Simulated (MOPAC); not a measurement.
**C2H3OSi (SMILES [C]#C[SiH2]O) at MNDO**

Aim: a structure relaxation of C2H3OSi. 

Program for the calculation: MOPAC 23.2.5.

12 further runs of the same task are left out: 1 that didn't finish, 11 set aside as unsound or not needed.

### Step 1. The structure to begin with

C2H3OSi: 7 atoms, total charge 0, spin state doublet. As SMILES, `[C]#C[SiH2]O`. All atoms were displaced at random from a relaxed shape. The run starts from this shape.

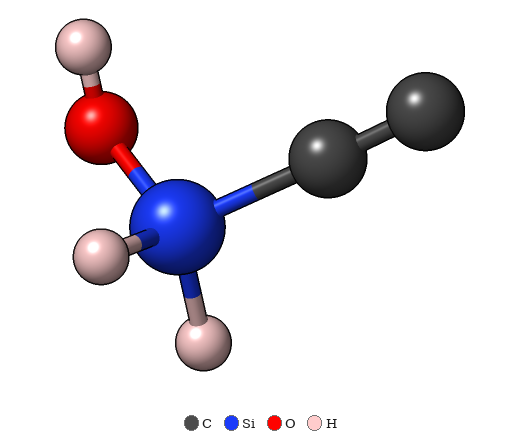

The structure, seen from a chosen angle (carbon dark grey, silicon blue, oxygen red, hydrogen pink).

### Step 2. A geometry optimisation at MNDO

input.mop reads:

```
DISP GNORM=0.05 BONDS EF UHF GRADIENTS CYCLES=300 MNDO AUX(PRECISION=6) THREADS=1
MNDO optimise
[C]#C[SiH2]O
C      0.787504    -2.397724     0.812140
C      0.503284    -1.245506     0.578075
Si     0.085023     0.497896     0.176238
O     -1.168108     0.589756    -0.919232
H      1.310966     1.125971    -0.344944
H     -0.404264     1.190575     1.398919
H     -1.069585     0.141955    -1.726068
```

On the command line:

```bash
$ mopac input.mop
```

input.out:

```text
MOPAC v23.2.5
MNDO CALCULATION RESULTS

 *  MNDO       - The MNDO Hamiltonian to be used
 *  UHF        - UNRESTRICTED HARTREE-FOCK CALCULATION
 *  EF         - USE EF ROUTINE FOR MINIMUM SEARCH
 *  THREADS=1  - MULTI-THREADING NOT USED
 *  CYCLES=    - DO A MAXIMUM OF 300 STEPS
 *  GNORM      - EXIT WHEN GRADIENT NORM DROPS BELOW 0.050
 *  AUX        - OUTPUT AUXILIARY INFORMATION
 *  GRADIENTS  - ALL GRADIENTS TO BE PRINTED
 *  DISP       - PRINT DISPERSION AND HYDROGEN BOND ENERGIES
 *  BONDS      - FINAL BOND-ORDER MATRIX TO BE PRINTED
DISP GNORM=0.05 BONDS EF UHF GRADIENTS CYCLES=300 MNDO AUX(PRECISION=6) THREADS=1
 MNDO optimise
 [C]#C[SiH2]O
   ATOM   CHEMICAL          X               Y               Z
  NUMBER   SYMBOL      (ANGSTROMS)     (ANGSTROMS)     (ANGSTROMS)

     1       C          0.78750400  *  -2.39772400  *   0.81214000  *
     2       C          0.50328400  *  -1.24550600  *   0.57807500  *
     3      Si          0.08502300  *   0.49789600  *   0.17623800  *
     4       O         -1.16810800  *   0.58975600  *  -0.91923200  *
     5       H          1.31096600  *   1.12597100  *  -0.34494400  *
     6       H         -0.40426400  *   1.19057500  *   1.39891900  *
     7       H         -1.06958500  *   0.14195500  *  -1.72606800  *

          CARTESIAN COORDINATES

    NO.       ATOM           X           Y           Z

     1         C          0.7875     -2.3977      0.8121
     2         C          0.5033     -1.2455      0.5781
     3        Si          0.0850      0.4979      0.1762
     4         O         -1.1681      0.5898     -0.9192
     5         H          1.3110      1.1260     -0.3449
     6         H         -0.4043      1.1906      1.3989
     7         H         -1.0696      0.1420     -1.7261

           Empirical Formula: C2 H3 O Si  =     7 atoms

      MOLECULAR POINT GROUP   :   C1

          UHF CALCULATION, NO. OF ALPHA ELECTRONS =   11
                           NO. OF BETA  ELECTRONS =   10

          Geometry optimization using EF

          DIAGONAL MATRIX USED AS START HESSIAN

 CYCLE:     1 TIME:   0.004 TIME LEFT:  2.00D  GRAD.:    90.100 HEAT:  51.72330
 CYCLE:     2 TIME:   0.004 TIME LEFT:  2.00D  GRAD.:   158.087 HEAT:  49.77866
 CYCLE:     3 TIME:   0.004 TIME LEFT:  2.00D  GRAD.:   192.362 HEAT:  48.24282
 CYCLE:     4 TIME:   0.004 TIME LEFT:  2.00D  GRAD.:    61.911 HEAT:  44.70376
 CYCLE:     5 TIME:   0.004 TIME LEFT:  2.00D  GRAD.:    59.476 HEAT:  44.32461
 CYCLE:     6 TIME:   0.000 TIME LEFT:  2.00D  GRAD.:    48.752 HEAT:  44.25349
 CYCLE:     7 TIME:   0.004 TIME LEFT:  2.00D  GRAD.:    12.584 HEAT:  43.60786
 CYCLE:     8 TIME:   0.004 TIME LEFT:  2.00D  GRAD.:    10.347 HEAT:  43.54790
 CYCLE:     9 TIME:   0.000 TIME LEFT:  2.00D  GRAD.:     6.049 HEAT:  43.49686
 CYCLE:    10 TIME:   0.004 TIME LEFT:  2.00D  GRAD.:     4.678 HEAT:  43.46285
 CYCLE:    11 TIME:   0.000 TIME LEFT:  2.00D  GRAD.:     3.272 HEAT:  43.44928
 CYCLE:    12 TIME:   0.004 TIME LEFT:  2.00D  GRAD.:     2.009 HEAT:  43.43393
 CYCLE:    13 TIME:   0.004 TIME LEFT:  2.00D  GRAD.:     1.126 HEAT:  43.42289
 CYCLE:    14 TIME:   0.004 TIME LEFT:  2.00D  GRAD.:     0.813 HEAT:  43.42177
 CYCLE:    15 TIME:   0.000 TIME LEFT:  2.00D  GRAD.:     0.647 HEAT:  43.42058
 CYCLE:    16 TIME:   0.004 TIME LEFT:  2.00D  GRAD.:     0.510 HEAT:  43.41963
 CYCLE:    17 TIME:   0.004 TIME LEFT:  2.00D  GRAD.:     0.476 HEAT:  43.41926
 CYCLE:    18 TIME:   0.004 TIME LEFT:  2.00D  GRAD.:     0.549 HEAT:  43.41841
 CYCLE:    19 TIME:   0.004 TIME LEFT:  2.00D  GRAD.:     0.376 HEAT:  43.41807
 CYCLE:    20 TIME:   0.004 TIME LEFT:  2.00D  GRAD.:     0.346 HEAT:  43.41773
 CYCLE:    21 TIME:   0.008 TIME LEFT:  2.00D  GRAD.:     0.226 HEAT:  43.41764
 CYCLE:    22 TIME:   0.004 TIME LEFT:  2.00D  GRAD.:     0.183 HEAT:  43.41746
 CYCLE:    23 TIME:   0.000 TIME LEFT:  2.00D  GRAD.:     0.242 HEAT:  43.41723
 CYCLE:    24 TIME:   0.004 TIME LEFT:  2.00D  GRAD.:     0.225 HEAT:  43.41708
 CYCLE:    25 TIME:   0.004 TIME LEFT:  2.00D  GRAD.:     0.244 HEAT:  43.41685
 CYCLE:    26 TIME:   0.004 TIME LEFT:  2.00D  GRAD.:     0.257 HEAT:  43.41672
 CYCLE:    27 TIME:   0.004 TIME LEFT:  2.00D  GRAD.:     0.738 HEAT:  43.41565
 CYCLE:    28 TIME:   0.004 TIME LEFT:  2.00D  GRAD.:     0.278 HEAT:  43.41548
 CYCLE:    29 TIME:   0.004 TIME LEFT:  2.00D  GRAD.:     0.207 HEAT:  43.41538
 CYCLE:    30 TIME:   0.004 TIME LEFT:  2.00D  GRAD.:     0.239 HEAT:  43.41523
 CYCLE:    31 TIME:   0.000 TIME LEFT:  2.00D  GRAD.:     0.305 HEAT:  43.41508
 CYCLE:    32 TIME:   0.004 TIME LEFT:  2.00D  GRAD.:     0.437 HEAT:  43.41474
 CYCLE:    33 TIME:   0.004 TIME LEFT:  2.00D  GRAD.:     0.222 HEAT:  43.41464
 CYCLE:    34 TIME:   0.000 TIME LEFT:  2.00D  GRAD.:     0.120 HEAT:  43.41457
 CYCLE:    35 TIME:   0.004 TIME LEFT:  2.00D  GRAD.:     0.054 HEAT:  43.41457
 CYCLE:    36 TIME:   0.000 TIME LEFT:  2.00D  GRAD.:     0.040 HEAT:  43.41457

     GRADIENT =  0.04020 IS LESS THAN CUTOFF =  0.05000

 -------------------------------------------------------------------------------
 DISP GNORM=0.05 BONDS EF UHF GRADIENTS CYCLES=300 MNDO AUX(PRECISION=6) THREADS=1
 MNDO optimise
 [C]#C[SiH2]O

     GEOMETRY OPTIMISED USING EIGENVECTOR FOLLOWING (EF).
     SCF FIELD WAS ACHIEVED

                              MNDO CALCULATION

          FINAL HEAT OF FORMATION =         43.41457 KCAL/MOL =     181.64654 KJ/MOL

          TOTAL ENERGY            =     -16244.48049 KCAL/MOL = ELECTRONIC ENERGY + CORE-CORE REPULSION
          ENERGY OF ATOMS         =      16287.89506 KCAL/MOL
                              SUM =         43.41457 KCAL/MOL
          DISPERSION ENERGY       =          0.00000 KCAL/MOL
                              SUM =         43.41457 KCAL/MOL = FINAL HEAT OF FORMATION

          TOTAL ENERGY            =       -704.42735 EV
          ELECTRONIC ENERGY       =      -1754.10983 EV
          CORE-CORE REPULSION     =       1049.68249 EV
          COSMO AREA              =        113.92 SQUARE ANGSTROMS
          COSMO VOLUME            =        100.41 CUBIC ANGSTROMS

          GRADIENT NORM           =          0.04020          =       0.01519 PER ATOM
          IONIZATION POTENTIAL    =         10.987264 EV
          ALPHA SOMO LUMO (EV)    =        -11.177  1.180
          BETA  SOMO LUMO (EV)    =        -10.987 -1.251
          NO. OF ALPHA ELECTRONS  =         11
          NO. OF BETA  ELECTRONS  =         10
          MOLECULAR WEIGHT        =         71.1306         POINT GROUP:  C1

          MOLECULAR DIMENSIONS (Angstroms)

            Atom       Atom       Distance
            H     7    C     1     3.95407
            C     1    H     6     2.87308
            H     5    O     4     2.05137

          SCF CALCULATIONS        =         39

          WALL-CLOCK TIME         =      0.125 SECONDS
          COMPUTATION TIME        =      0.064 SECONDS

       FINAL  POINT  AND  DERIVATIVES

   PARAMETER     ATOM    TYPE            VALUE        GRADIENT
      1          1  C    CARTESIAN X     0.749657     -0.005790  KCAL/ANGSTROM
      2          1  C    CARTESIAN Y    -2.331535     -0.008266  KCAL/ANGSTROM
      3          1  C    CARTESIAN Z     0.787136     -0.007330  KCAL/ANGSTROM
      4          2  C    CARTESIAN X     0.480431     -0.005505  KCAL/ANGSTROM
      5          2  C    CARTESIAN Y    -1.185425     -0.012953  KCAL/ANGSTROM
      6          2  C    CARTESIAN Z     0.540516     -0.000471  KCAL/ANGSTROM
      7          3 Si    CARTESIAN X     0.102028      0.013587  KCAL/ANGSTROM
      8          3 Si    CARTESIAN Y     0.474361     -0.002685  KCAL/ANGSTROM
      9          3 Si    CARTESIAN Z     0.210726      0.005032  KCAL/ANGSTROM
     10          4  O    CARTESIAN X    -1.119940      0.013300  KCAL/ANGSTROM
     11          4  O    CARTESIAN Y     0.544593      0.014748  KCAL/ANGSTROM
     12          4  O    CARTESIAN Z    -0.906265     -0.002528  KCAL/ANGSTROM
     13          5  H    CARTESIAN X     1.220382     -0.018241  KCAL/ANGSTROM
     14          5  H    CARTESIAN Y     1.103415     -0.004010  KCAL/ANGSTROM
     15          5  H    CARTESIAN Z    -0.312085     -0.005881  KCAL/ANGSTROM
     16          6  H    CARTESIAN X    -0.342668     -0.002879  KCAL/ANGSTROM
     17          6  H    CARTESIAN Y     1.129501      0.006865  KCAL/ANGSTROM
     18          6  H    CARTESIAN Z     1.341814     -0.000432  KCAL/ANGSTROM
     19          7  H    CARTESIAN X    -1.112732      0.005528  KCAL/ANGSTROM
     20          7  H    CARTESIAN Y     0.093864      0.006301  KCAL/ANGSTROM
     21          7  H    CARTESIAN Z    -1.719572      0.011611  KCAL/ANGSTROM

   ATOM   CHEMICAL          X               Y               Z
  NUMBER   SYMBOL      (ANGSTROMS)     (ANGSTROMS)     (ANGSTROMS)

     1       C          0.74965743  *  -2.33153499  *   0.78713646  *
     2       C          0.48043113  *  -1.18542494  *   0.54051637  *
     3      Si          0.10202786  *   0.47436149  *   0.21072645  *
     4       O         -1.11994043  *   0.54459262  *  -0.90626503  *
     5       H          1.22038181  *   1.10341493  *  -0.31208513  *
     6       H         -0.34266801  *   1.12950111  *   1.34181431  *
     7       H         -1.11273223  *   0.09386447  *  -1.71957222  *

                             CARTESIAN COORDINATES

   1    C        0.749657430    -2.331534985     0.787136456
   2    C        0.480431127    -1.185424941     0.540516370
   3   Si        0.102027856     0.474361490     0.210726448
   4    O       -1.119940427     0.544592621    -0.906265025
   5    H        1.220381810     1.103414929    -0.312085127
   6    H       -0.342668009     1.129501110     1.341814305
   7    H       -1.112732232     0.093864472    -1.719572224

           Empirical Formula: C2 H3 O Si  =     7 atoms

      MOLECULAR POINT GROUP   :   C1

          ALPHA EIGENVALUES
 -39.79882 -35.14044 -21.23083 -18.09933 -15.23680 -13.28214 -13.17304 -12.10169
 -11.71535 -11.69821 -11.17660   1.17984   1.24488   2.79605   2.89097   3.52646
   3.81936   6.98758   7.06151

           BETA EIGENVALUES
 -39.79421 -34.59515 -20.66922 -17.82735 -14.41735 -13.29902 -12.40653 -11.66093
 -11.35143 -10.98726  -1.25085   1.91941   2.00090   2.79098   2.91248   3.29621
   3.80505   7.02320   7.09858

              NET ATOMIC CHARGES AND DIPOLE CONTRIBUTIONS

  ATOM NO.   TYPE          CHARGE      No. of ELECS.   s-Pop       p-Pop
    1          C           0.061684        3.9383     1.35420     2.58412
    2          C          -0.545159        4.5452     1.35239     3.19276
    3         Si           1.661835        2.3382     0.93756     1.40060
    4          O          -0.661504        6.6615     1.79045     4.87106
    5          H          -0.376420        1.3764     1.37642
    6          H          -0.344358        1.3444     1.34436
    7          H           0.203922        0.7961     0.79608
 DIPOLE           X         Y         Z       TOTAL
 POINT-CHG.     0.607     0.698     0.040     0.926
 HYBRID         0.324    -1.460    -0.402     1.549
 SUM            0.931    -0.762    -0.362     1.256

          ATOMIC ORBITAL ELECTRON POPULATIONS

     Atom    s        px        py        pz
    1  C   1.35420   0.90610   0.77296   0.90505
    2  C   1.35239   1.07958   1.03043   1.08275
    3 Si   0.93756   0.45203   0.45785   0.49072
    4  O   1.79045   1.73931   1.79198   1.33977
    5  H   1.37642
    6  H   1.34436
    7  H   0.79608

                    (SZ)    =    0.500000
                    (S**2)  =    0.978921

          ATOMIC ORBITAL SPIN POPULATIONS

    Atom   Total    s     px     py     pz
         Atomic
    1  C  1.5683  0.297  0.348  0.578  0.345
    2  C -0.6304 -0.034 -0.310  0.027 -0.314
    3 Si  0.0587  0.009  0.002  0.045  0.003
    4  O  0.0010 -0.000 -0.002  0.003  0.000
    5  H  0.0020  0.002
    6  H  0.0004  0.000
    7  H  0.0000  0.000

          BONDING CONTRIBUTION OF EACH ALPHA M.O.

  0.4795  0.7481  0.7327  0.8203  0.5413  0.5698  0.4536  0.6998  0.8568  0.6077
  0.5988 -0.9314 -0.9381 -0.9367 -0.7495 -0.8571 -0.7684 -0.9831 -0.9441

          BONDING CONTRIBUTION OF EACH BETA  M.O.

  0.4786  0.8117  0.8893  0.8965  0.7635  0.5547  0.4094  0.4627  0.8039  0.7290
 -0.2537 -0.7888 -0.8087 -0.9090 -0.7665 -0.7983 -0.7523 -0.8964 -0.8259

            (VALENCIES)   BOND ORDERS

     1  C     (3.792)     2  C 2.760

     2  C     (3.736)     1  C 2.760     3 Si 0.726     5  H 0.019     6  H 0.016     4  O 0.014

     3 Si     (3.129)     6  H 0.839     4  O 0.819     5  H 0.807     2  C 0.726     7  H 0.017

     4  O     (1.777)     7  H 0.970     3 Si 0.819     5  H 0.021     2  C 0.014     6  H 0.010

     5  H     (0.858)     3 Si 0.807     6  H 0.034     4  O 0.021     2  C 0.019

     6  H     (0.881)     3 Si 0.839     5  H 0.034     2  C 0.016     4  O 0.010

     7  H     (0.958)     4  O 0.970     3 Si 0.017

 *                    *
 * JOB ENDED NORMALLY *
 *                    *

 TOTAL JOB TIME:             0.13 SECONDS

 == MOPAC DONE ==
```

It took 0.16 s on 1 thread of AMD EPYC 7R13 (Zen 3), shared host.

The path in brief:

```csv
step,energy from the first frame kept (eV),largest force (eV/Å)
0,0.0000,2.0722
2,-0.1509,5.9351
4,-0.3208,1.9309
6,-0.3519,0.2789
8,-0.3567,0.1658
10,-0.3588,0.0701
12,-0.3599,0.0351
14,-0.3600,0.0167
16,-0.3601,0.0162
18,-0.3601,0.0082
20,-0.3602,0.0046
22,-0.3602,0.0070
24,-0.3602,0.0054
26,-0.3603,0.0176
28,-0.3603,0.0058
30,-0.3603,0.0081
32,-0.3603,0.0057
34,-0.3603,0.0012
35,-0.3603,0.0009
```

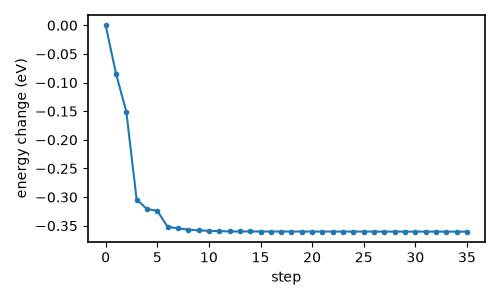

Energy along the run.

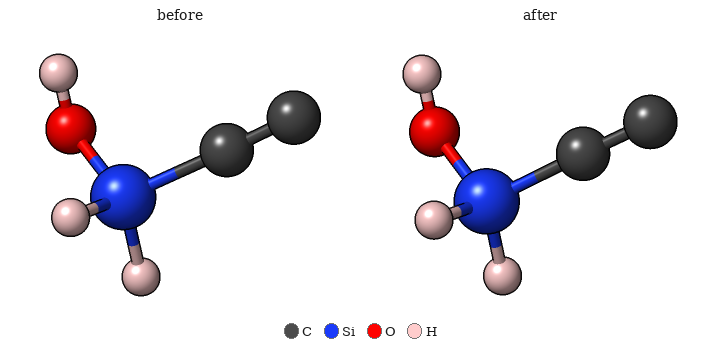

Before and after, at one scale.

After the run. Bond lengths: C1–C2 1.203 Å, C2–Si3 1.734 Å, Si3–O4 1.657 Å, Si3–H5 1.386 Å, Si3–H6 1.381 Å, O4–H7 0.930 Å. Angles: C1–C2–Si3 179.1°, C2–Si3–O4 109.3°, C2–Si3–H5 109.3°, C2–Si3–H6 111.6°, O4–Si3–H5 108.8°, O4–Si3–H6 107.1°, Si3–O4–H7 124.3°, H5–Si3–H6 110.7°.

### Step 3. Summary of results

Level: MNDO.

| quantity | value |
| --- | --- |
| total energy at the end | -25.88723 Eh |
| dipole moment | 1.26 D |
| HOMO energy (over α and β) | -10.99 eV |
| LUMO energy (over α and β) | -1.25 eV |
| heat of formation | 43.4 kcal/mol |
| ⟨S²⟩ | 0.979 |

**Reading.** At the final geometry: Bond lengths: C1–C2 1.203 Å, C2–Si3 1.734 Å, Si3–O4 1.657 Å, Si3–H5 1.386 Å, Si3–H6 1.381 Å, O4–H7 0.930 Å. Angles: C1–C2–Si3 179.1°, C2–Si3–O4 109.3°, C2–Si3–H5 109.3°, C2–Si3–H6 111.6°, O4–Si3–H5 108.8°, O4–Si3–H6 107.1°, Si3–O4–H7 124.3°, H5–Si3–H6 110.7°. ⟨S²⟩ is 0.98 where a pure doublet has 0.75: the reference is spin-contaminated. The optimisation took 35 steps and changed the energy by -0.360 eV.
